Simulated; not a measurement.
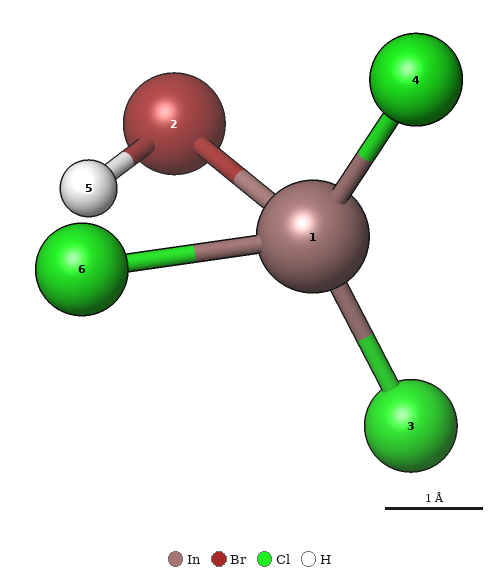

*The structure as given in the input (ball-and-stick view, seen at a tilt; atoms are numbered from 1 in the order of the input). Sticks mark near contacts.*

Molecular dynamics of InHBrCl3 (part 1 of 3)

The run: molecular dynamics of InHBrCl3. Method and program: RKS PBE0/def2-SVP.

It belongs to a series of runs on one base structure; here: dynamics from the highest image of the converged band. Figures and captions count atoms from 1; the log counts them from 0 in places.

### Input
```yaml
crystal:
  periodic: [false, false, false]
  atoms:
    - { symbol: In, position_ang: [-0.620745, -0.364335, 0.188688] }
    - { symbol: Br, position_ang: [2.088563, -0.444561, 0.007067] }
    - { symbol: Cl, position_ang: [-1.594624, -1.747057, -1.403354] }
    - { symbol: Cl, position_ang: [-1.276794, -0.269273, 2.41508] }
    - { symbol: H, position_ang: [1.394427, 0.953295, -0.4772] }
    - { symbol: Cl, position_ang: [0.009173, 1.872031, -0.730379] }
basis:
  gaussian: { orbitals: def2-SVP }
hamiltonian:
  xc: pbe0
md:
  timestep: 0.5
  n_steps: 101
  ensemble: nve
  temperature: 100.0
  initial_velocities: maxwell_boltzmann
  seed: 11536
```

Launch command:
```bash
dft run input.yaml --threads 2 --pin off --max-ram 3072MiB --backend cpu --events-out ev --progress --plain --runs-dir out
```

### Log
```
Engine: dft, x86_64-unknown-linux-gnu
Functional definition: PBE0
  parameter a = 0.25
  parameter kappa = 0.804
  parameter beta = 0.06672455060314922
  exchange = (1 - a)*pbe_x(kappa = kappa, mu = beta*pi^2/3) + a*exact_x
  correlation = pbe_c(beta = beta)
1253 factors; integrals over basis functions are off by at most 2.2e-4 eV
mean field evaluation 1: about -112766.6690 eV, gradient 2.2e1 eV
mean field evaluation 2: about -112765.7234 eV, gradient 2.9e1 eV
mean field evaluation 4: about -112768.0374 eV, gradient 4.7e-1 eV
mean field evaluation 8: about -112768.0679 eV, gradient 6.2e-2 eV
mean field evaluation 16: about -112768.0679 eV, gradient 7.8e-6 eV
mean field -112768.06787848 eV, -4144.1500575924 hartree, gradient 7.8e-6 eV, S^2 0.000000; 0 other end points of the search recorded, 0 dependent functions left out
the calculation of the forces begins
reference -112768.06791336 eV, -4144.1500588742 hartree; 54, 54 occupied and 63, 63 virtual orbitals, 1253 factors
md step     0: t =     0.00 fs  T =   100.0 K  F+E_penalty+E_count = -112768.06787848 eV  E_kin = 0.051704 eV  conserved = -112768.01617448 eV  (27 SCF iters)
these checks for a lower state are left out or cut short: starts, cluster_reference, orbital_swaps, neighbouring_geometries, increment
1253 factors; integrals over basis functions are off by at most 2.2e-4 eV
mean field -112768.06785909 eV, -4144.1500568798 hartree, gradient 1.8e-5 eV, S^2 0.000000; 0 other end points of the search recorded, 0 dependent functions left out
the calculation of the forces begins
reference -112768.06789397 eV, -4144.1500581616 hartree; 54, 54 occupied and 63, 63 virtual orbitals, 1253 factors
md step     1: t =     0.50 fs  T =   100.0 K  F+E_penalty+E_count = -112768.06785909 eV  E_kin = 0.051685 eV  conserved = -112768.01617447 eV  (24 SCF iters)
[... from here on the SCF iterations and repeated set-up lines of each step are left out, up to the last step ...]
md step     2: t =     1.00 fs  T =    99.6 K  F+E_penalty+E_count = -112768.06767692 eV  E_kin = 0.051503 eV  conserved = -112768.01617432 eV  (24 SCF iters)
md step     3: t =     1.50 fs  T =    98.9 K  F+E_penalty+E_count = -112768.06733451 eV  E_kin = 0.051160 eV  conserved = -112768.01617402 eV  (24 SCF iters)
md step     4: t =     2.00 fs  T =    98.0 K  F+E_penalty+E_count = -112768.06683655 eV  E_kin = 0.050663 eV  conserved = -112768.01617351 eV  (24 SCF iters)
md step     5: t =     2.50 fs  T =    96.7 K  F+E_penalty+E_count = -112768.06619007 eV  E_kin = 0.050017 eV  conserved = -112768.01617294 eV  (24 SCF iters)
md step     6: t =     3.00 fs  T =    95.2 K  F+E_penalty+E_count = -112768.06540394 eV  E_kin = 0.049232 eV  conserved = -112768.01617226 eV  (24 SCF iters)
md step     7: t =     3.50 fs  T =    93.5 K  F+E_penalty+E_count = -112768.06448896 eV  E_kin = 0.048317 eV  conserved = -112768.01617147 eV  (24 SCF iters)
md step     8: t =     4.00 fs  T =    91.5 K  F+E_penalty+E_count = -112768.06345727 eV  E_kin = 0.047287 eV  conserved = -112768.01617028 eV  (24 SCF iters)
md step     9: t =     4.50 fs  T =    89.3 K  F+E_penalty+E_count = -112768.06232340 eV  E_kin = 0.046154 eV  conserved = -112768.01616932 eV  (24 SCF iters)
md step    10: t =     5.00 fs  T =    86.9 K  F+E_penalty+E_count = -112768.06110210 eV  E_kin = 0.044934 eV  conserved = -112768.01616831 eV  (24 SCF iters)
md step    11: t =     5.50 fs  T =    84.4 K  F+E_penalty+E_count = -112768.05980902 eV  E_kin = 0.043642 eV  conserved = -112768.01616699 eV  (24 SCF iters)
md step    12: t =     6.00 fs  T =    81.8 K  F+E_penalty+E_count = -112768.05846117 eV  E_kin = 0.042295 eV  conserved = -112768.01616593 eV  (24 SCF iters)
md step    13: t =     6.50 fs  T =    79.1 K  F+E_penalty+E_count = -112768.05707491 eV  E_kin = 0.040910 eV  conserved = -112768.01616488 eV  (24 SCF iters)
md step    14: t =     7.00 fs  T =    76.4 K  F+E_penalty+E_count = -112768.05566669 eV  E_kin = 0.039503 eV  conserved = -112768.01616387 eV  (24 SCF iters)
md step    15: t =     7.50 fs  T =    73.7 K  F+E_penalty+E_count = -112768.05425240 eV  E_kin = 0.038089 eV  conserved = -112768.01616291 eV  (23 SCF iters)
md step    16: t =     8.00 fs  T =    71.0 K  F+E_penalty+E_count = -112768.05284712 eV  E_kin = 0.036685 eV  conserved = -112768.01616206 eV  (23 SCF iters)
md step    17: t =     8.50 fs  T =    68.3 K  F+E_penalty+E_count = -112768.05146469 eV  E_kin = 0.035303 eV  conserved = -112768.01616126 eV  (23 SCF iters)
md step    18: t =     9.00 fs  T =    65.7 K  F+E_penalty+E_count = -112768.05011772 eV  E_kin = 0.033957 eV  conserved = -112768.01616056 eV  (23 SCF iters)
md step    19: t =     9.50 fs  T =    63.2 K  F+E_penalty+E_count = -112768.04881729 eV  E_kin = 0.032657 eV  conserved = -112768.01615995 eV  (23 SCF iters)
md step    20: t =    10.00 fs  T =    60.8 K  F+E_penalty+E_count = -112768.04757303 eV  E_kin = 0.031414 eV  conserved = -112768.01615945 eV  (23 SCF iters)
md step    21: t =    10.50 fs  T =    58.5 K  F+E_penalty+E_count = -112768.04639316 eV  E_kin = 0.030234 eV  conserved = -112768.01615916 eV  (23 SCF iters)
md step    22: t =    11.00 fs  T =    56.3 K  F+E_penalty+E_count = -112768.04528423 eV  E_kin = 0.029125 eV  conserved = -112768.01615881 eV  (27 SCF iters)
md step    23: t =    11.50 fs  T =    54.3 K  F+E_penalty+E_count = -112768.04425203 eV  E_kin = 0.028094 eV  conserved = -112768.01615848 eV  (24 SCF iters)
md step    24: t =    12.00 fs  T =    52.5 K  F+E_penalty+E_count = -112768.04330138 eV  E_kin = 0.027143 eV  conserved = -112768.01615825 eV  (21 SCF iters)
md step    25: t =    12.50 fs  T =    50.8 K  F+E_penalty+E_count = -112768.04243641 eV  E_kin = 0.026278 eV  conserved = -112768.01615806 eV  (21 SCF iters)
md step    26: t =    13.00 fs  T =    49.3 K  F+E_penalty+E_count = -112768.04166085 eV  E_kin = 0.025503 eV  conserved = -112768.01615787 eV  (21 SCF iters)
md step    27: t =    13.50 fs  T =    48.0 K  F+E_penalty+E_count = -112768.04097827 eV  E_kin = 0.024821 eV  conserved = -112768.01615767 eV  (21 SCF iters)
md step    28: t =    14.00 fs  T =    46.9 K  F+E_penalty+E_count = -112768.04039217 eV  E_kin = 0.024235 eV  conserved = -112768.01615747 eV  (20 SCF iters)
md step    29: t =    14.50 fs  T =    45.9 K  F+E_penalty+E_count = -112768.03990609 eV  E_kin = 0.023749 eV  conserved = -112768.01615726 eV  (20 SCF iters)
md step    30: t =    15.00 fs  T =    45.2 K  F+E_penalty+E_count = -112768.03952358 eV  E_kin = 0.023367 eV  conserved = -112768.01615706 eV  (20 SCF iters)
md step    31: t =    15.50 fs  T =    44.7 K  F+E_penalty+E_count = -112768.03924807 eV  E_kin = 0.023091 eV  conserved = -112768.01615688 eV  (20 SCF iters)
md step    32: t =    16.00 fs  T =    44.3 K  F+E_penalty+E_count = -112768.03908273 eV  E_kin = 0.022926 eV  conserved = -112768.01615672 eV  (20 SCF iters)
md step    33: t =    16.50 fs  T =    44.2 K  F+E_penalty+E_count = -112768.03903024 eV  E_kin = 0.022874 eV  conserved = -112768.01615662 eV  (20 SCF iters)
md step    34: t =    17.00 fs  T =    44.4 K  F+E_penalty+E_count = -112768.03909244 eV  E_kin = 0.022936 eV  conserved = -112768.01615656 eV  (20 SCF iters)
md step    35: t =    17.50 fs  T =    44.7 K  F+E_penalty+E_count = -112768.03927025 eV  E_kin = 0.023114 eV  conserved = -112768.01615662 eV  (20 SCF iters)
md step    36: t =    18.00 fs  T =    45.3 K  F+E_penalty+E_count = -112768.03956316 eV  E_kin = 0.023406 eV  conserved = -112768.01615678 eV  (20 SCF iters)
md step    37: t =    18.50 fs  T =    46.1 K  F+E_penalty+E_count = -112768.03996917 eV  E_kin = 0.023812 eV  conserved = -112768.01615706 eV  (20 SCF iters)
md step    38: t =    19.00 fs  T =    47.1 K  F+E_penalty+E_count = -112768.04048455 eV  E_kin = 0.024327 eV  conserved = -112768.01615743 eV  (23 SCF iters)
md step    39: t =    19.50 fs  T =    48.2 K  F+E_penalty+E_count = -112768.04110379 eV  E_kin = 0.024946 eV  conserved = -112768.01615789 eV  (23 SCF iters)
md step    40: t =    20.00 fs  T =    49.6 K  F+E_penalty+E_count = -112768.04181955 eV  E_kin = 0.025661 eV  conserved = -112768.01615847 eV  (23 SCF iters)
md step    41: t =    20.50 fs  T =    51.2 K  F+E_penalty+E_count = -112768.04262272 eV  E_kin = 0.026464 eV  conserved = -112768.01615914 eV  (23 SCF iters)
md step    42: t =    21.00 fs  T =    52.9 K  F+E_penalty+E_count = -112768.04350258 eV  E_kin = 0.027343 eV  conserved = -112768.01615990 eV  (23 SCF iters)
md step    43: t =    21.50 fs  T =    54.7 K  F+E_penalty+E_count = -112768.04444699 eV  E_kin = 0.028286 eV  conserved = -112768.01616074 eV  (23 SCF iters)
md step    44: t =    22.00 fs  T =    56.6 K  F+E_penalty+E_count = -112768.04544265 eV  E_kin = 0.029281 eV  conserved = -112768.01616162 eV  (23 SCF iters)
md step    45: t =    22.50 fs  T =    58.6 K  F+E_penalty+E_count = -112768.04647539 eV  E_kin = 0.030313 eV  conserved = -112768.01616255 eV  (22 SCF iters)
md step    46: t =    23.00 fs  T =    60.7 K  F+E_penalty+E_count = -112768.04753045 eV  E_kin = 0.031367 eV  conserved = -112768.01616349 eV  (23 SCF iters)
md step    47: t =    23.50 fs  T =    62.7 K  F+E_penalty+E_count = -112768.04859285 eV  E_kin = 0.032428 eV  conserved = -112768.01616442 eV  (23 SCF iters)
md step    48: t =    24.00 fs  T =    64.8 K  F+E_penalty+E_count = -112768.04964760 eV  E_kin = 0.033482 eV  conserved = -112768.01616534 eV  (27 SCF iters)
md step    49: t =    24.50 fs  T =    66.8 K  F+E_penalty+E_count = -112768.05067999 eV  E_kin = 0.034514 eV  conserved = -112768.01616623 eV  (23 SCF iters)
md step    50: t =    25.00 fs  T =    68.7 K  F+E_penalty+E_count = -112768.05167583 eV  E_kin = 0.035509 eV  conserved = -112768.01616708 eV  (23 SCF iters)
md step    51: t =    25.50 fs  T =    70.5 K  F+E_penalty+E_count = -112768.05262152 eV  E_kin = 0.036454 eV  conserved = -112768.01616780 eV  (24 SCF iters)
md step    52: t =    26.00 fs  T =    72.2 K  F+E_penalty+E_count = -112768.05350449 eV  E_kin = 0.037336 eV  conserved = -112768.01616854 eV  (24 SCF iters)
md step    53: t =    26.50 fs  T =    73.8 K  F+E_penalty+E_count = -112768.05431288 eV  E_kin = 0.038144 eV  conserved = -112768.01616922 eV  (23 SCF iters)
md step    54: t =    27.00 fs  T =    75.2 K  F+E_penalty+E_count = -112768.05503588 eV  E_kin = 0.038866 eV  conserved = -112768.01616984 eV  (24 SCF iters)
md step    55: t =    27.50 fs  T =    76.4 K  F+E_penalty+E_count = -112768.05566373 eV  E_kin = 0.039493 eV  conserved = -112768.01617040 eV  (24 SCF iters)
md step    56: t =    28.00 fs  T =    77.4 K  F+E_penalty+E_count = -112768.05618777 eV  E_kin = 0.040017 eV  conserved = -112768.01617087 eV  (24 SCF iters)
md step    57: t =    28.50 fs  T =    78.2 K  F+E_penalty+E_count = -112768.05660056 eV  E_kin = 0.040429 eV  conserved = -112768.01617131 eV  (24 SCF iters)
md step    58: t =    29.00 fs  T =    78.8 K  F+E_penalty+E_count = -112768.05689575 eV  E_kin = 0.040724 eV  conserved = -112768.01617165 eV  (24 SCF iters)
md step    59: t =    29.50 fs  T =    79.1 K  F+E_penalty+E_count = -112768.05706838 eV  E_kin = 0.040896 eV  conserved = -112768.01617190 eV  (24 SCF iters)
md step    60: t =    30.00 fs  T =    79.2 K  F+E_penalty+E_count = -112768.05711519 eV  E_kin = 0.040943 eV  conserved = -112768.01617242 eV  (24 SCF iters)
md step    61: t =    30.50 fs  T =    79.0 K  F+E_penalty+E_count = -112768.05703337 eV  E_kin = 0.040861 eV  conserved = -112768.01617249 eV  (24 SCF iters)
md step    62: t =    31.00 fs  T =    78.6 K  F+E_penalty+E_count = -112768.05682274 eV  E_kin = 0.040650 eV  conserved = -112768.01617246 eV  (24 SCF iters)
md step    63: t =    31.50 fs  T =    78.0 K  F+E_penalty+E_count = -112768.05648450 eV  E_kin = 0.040312 eV  conserved = -112768.01617235 eV  (24 SCF iters)
md step    64: t =    32.00 fs  T =    77.1 K  F+E_penalty+E_count = -112768.05602146 eV  E_kin = 0.039849 eV  conserved = -112768.01617203 eV  (24 SCF iters)
md step    65: t =    32.50 fs  T =    75.9 K  F+E_penalty+E_count = -112768.05543855 eV  E_kin = 0.039267 eV  conserved = -112768.01617165 eV  (24 SCF iters)
md step    66: t =    33.00 fs  T =    74.6 K  F+E_penalty+E_count = -112768.05474240 eV  E_kin = 0.038571 eV  conserved = -112768.01617115 eV  (24 SCF iters)
md step    67: t =    33.50 fs  T =    73.1 K  F+E_penalty+E_count = -112768.05394159 eV  E_kin = 0.037771 eV  conserved = -112768.01617053 eV  (24 SCF iters)
md step    68: t =    34.00 fs  T =    71.3 K  F+E_penalty+E_count = -112768.05304654 eV  E_kin = 0.036877 eV  conserved = -112768.01616979 eV  (24 SCF iters)
md step    69: t =    34.50 fs  T =    69.4 K  F+E_penalty+E_count = -112768.05206943 eV  E_kin = 0.035900 eV  conserved = -112768.01616896 eV  (24 SCF iters)
md step    70: t =    35.00 fs  T =    67.4 K  F+E_penalty+E_count = -112768.05102413 eV  E_kin = 0.034856 eV  conserved = -112768.01616805 eV  (24 SCF iters)
md step    71: t =    35.50 fs  T =    65.3 K  F+E_penalty+E_count = -112768.04992590 eV  E_kin = 0.033759 eV  conserved = -112768.01616703 eV  (28 SCF iters)
md step    72: t =    36.00 fs  T =    63.1 K  F+E_penalty+E_count = -112768.04879130 eV  E_kin = 0.032625 eV  conserved = -112768.01616596 eV  (23 SCF iters)
md step    73: t =    36.50 fs  T =    60.9 K  F+E_penalty+E_count = -112768.04763830 eV  E_kin = 0.031473 eV  conserved = -112768.01616521 eV  (23 SCF iters)
md step    74: t =    37.00 fs  T =    58.6 K  F+E_penalty+E_count = -112768.04648444 eV  E_kin = 0.030320 eV  conserved = -112768.01616405 eV  (23 SCF iters)
md step    75: t =    37.50 fs  T =    56.4 K  F+E_penalty+E_count = -112768.04534886 eV  E_kin = 0.029186 eV  conserved = -112768.01616288 eV  (23 SCF iters)
md step    76: t =    38.00 fs  T =    54.3 K  F+E_penalty+E_count = -112768.04425043 eV  E_kin = 0.028089 eV  conserved = -112768.01616173 eV  (23 SCF iters)
md step    77: t =    38.50 fs  T =    52.3 K  F+E_penalty+E_count = -112768.04320784 eV  E_kin = 0.027047 eV  conserved = -112768.01616060 eV  (23 SCF iters)
md step    78: t =    39.00 fs  T =    50.4 K  F+E_penalty+E_count = -112768.04223925 eV  E_kin = 0.026080 eV  conserved = -112768.01615951 eV  (23 SCF iters)
md step    79: t =    39.50 fs  T =    48.7 K  F+E_penalty+E_count = -112768.04136201 eV  E_kin = 0.025203 eV  conserved = -112768.01615853 eV  (20 SCF iters)
md step    80: t =    40.00 fs  T =    47.3 K  F+E_penalty+E_count = -112768.04059230 eV  E_kin = 0.024435 eV  conserved = -112768.01615767 eV  (20 SCF iters)
md step    81: t =    40.50 fs  T =    46.0 K  F+E_penalty+E_count = -112768.03994485 eV  E_kin = 0.023788 eV  conserved = -112768.01615689 eV  (20 SCF iters)
md step    82: t =    41.00 fs  T =    45.0 K  F+E_penalty+E_count = -112768.03943274 eV  E_kin = 0.023276 eV  conserved = -112768.01615632 eV  (20 SCF iters)
md step    83: t =    41.50 fs  T =    44.3 K  F+E_penalty+E_count = -112768.03906684 eV  E_kin = 0.022911 eV  conserved = -112768.01615579 eV  (20 SCF iters)
md step    84: t =    42.00 fs  T =    43.9 K  F+E_penalty+E_count = -112768.03885599 eV  E_kin = 0.022701 eV  conserved = -112768.01615543 eV  (20 SCF iters)
md step    85: t =    42.50 fs  T =    43.8 K  F+E_penalty+E_count = -112768.03880656 eV  E_kin = 0.022651 eV  conserved = -112768.01615521 eV  (23 SCF iters)
md step    86: t =    43.00 fs  T =    44.0 K  F+E_penalty+E_count = -112768.03892227 eV  E_kin = 0.022767 eV  conserved = -112768.01615511 eV  (24 SCF iters)
md step    87: t =    43.50 fs  T =    44.6 K  F+E_penalty+E_count = -112768.03920418 eV  E_kin = 0.023049 eV  conserved = -112768.01615523 eV  (23 SCF iters)
md step    88: t =    44.00 fs  T =    45.4 K  F+E_penalty+E_count = -112768.03965042 eV  E_kin = 0.023495 eV  conserved = -112768.01615555 eV  (23 SCF iters)
md step    89: t =    44.50 fs  T =    46.6 K  F+E_penalty+E_count = -112768.04025614 eV  E_kin = 0.024100 eV  conserved = -112768.01615597 eV  (23 SCF iters)
md step    90: t =    45.00 fs  T =    48.1 K  F+E_penalty+E_count = -112768.04101378 eV  E_kin = 0.024857 eV  conserved = -112768.01615664 eV  (23 SCF iters)
md step    91: t =    45.50 fs  T =    49.8 K  F+E_penalty+E_count = -112768.04191273 eV  E_kin = 0.025755 eV  conserved = -112768.01615748 eV  (23 SCF iters)
md step    92: t =    46.00 fs  T =    51.8 K  F+E_penalty+E_count = -112768.04293966 eV  E_kin = 0.026781 eV  conserved = -112768.01615850 eV  (23 SCF iters)
md step    93: t =    46.50 fs  T =    54.0 K  F+E_penalty+E_count = -112768.04407863 eV  E_kin = 0.027919 eV  conserved = -112768.01615968 eV  (24 SCF iters)
md step    94: t =    47.00 fs  T =    56.4 K  F+E_penalty+E_count = -112768.04531135 eV  E_kin = 0.029150 eV  conserved = -112768.01616098 eV  (24 SCF iters)
md step    95: t =    47.50 fs  T =    58.9 K  F+E_penalty+E_count = -112768.04661753 eV  E_kin = 0.030455 eV  conserved = -112768.01616239 eV  (24 SCF iters)
md step    96: t =    48.00 fs  T =    61.5 K  F+E_penalty+E_count = -112768.04797529 eV  E_kin = 0.031811 eV  conserved = -112768.01616388 eV  (27 SCF iters)
md step    97: t =    48.50 fs  T =    64.2 K  F+E_penalty+E_count = -112768.04936174 eV  E_kin = 0.033196 eV  conserved = -112768.01616541 eV  (24 SCF iters)
md step    98: t =    49.00 fs  T =    66.9 K  F+E_penalty+E_count = -112768.05075314 eV  E_kin = 0.034587 eV  conserved = -112768.01616655 eV  (24 SCF iters)
md step    99: t =    49.50 fs  T =    69.5 K  F+E_penalty+E_count = -112768.05212724 eV  E_kin = 0.035959 eV  conserved = -112768.01616799 eV  (24 SCF iters)
md step   100: t =    50.00 fs  T =    72.1 K  F+E_penalty+E_count = -112768.05346182 eV  E_kin = 0.037293 eV  conserved = -112768.01616930 eV  (24 SCF iters)
these checks for a lower state are left out or cut short: starts, cluster_reference, orbital_swaps, neighbouring_geometries, increment
1253 factors; integrals over basis functions are off by at most 3.0e-4 eV
mean field -112768.05473698 eV, -4144.1495746511 hartree, gradient 1.8e-5 eV, S^2 0.000000; 0 other end points of the search recorded, 0 dependent functions left out
the calculation of the forces begins
reference -112768.05477186 eV, -4144.1495759330 hartree; 54, 54 occupied and 63, 63 virtual orbitals, 1253 factors
1253 factors; integrals over basis functions are off by at most 3.0e-4 eV
mean field -112768.05473698 eV, -4144.1495746511 hartree, gradient 1.8e-5 eV, S^2 0.000000; 1 other end points of the search recorded, 0 dependent functions left out
the calculation of the forces begins
reference -112768.05477186 eV, -4144.1495759330 hartree; 54, 54 occupied and 63, 63 virtual orbitals, 1253 factors
md step   101: t =    50.50 fs  T =    74.6 K  F+E_penalty+E_count = -112768.05473698 eV  E_kin = 0.038567 eV  conserved = -112768.01617044 eV  (27 SCF iters)
```

Time and hardware: the PBE0/def2-SVP dynamics run behind this (6 atoms in its input) took 15 min (wall time) on 2 threads of Intel Xeon at 2.5 GHz (Skylake/Cascade Lake), with a peak memory of 0.36 GiB. The host was shared, so the time is rough. The program was a development build.
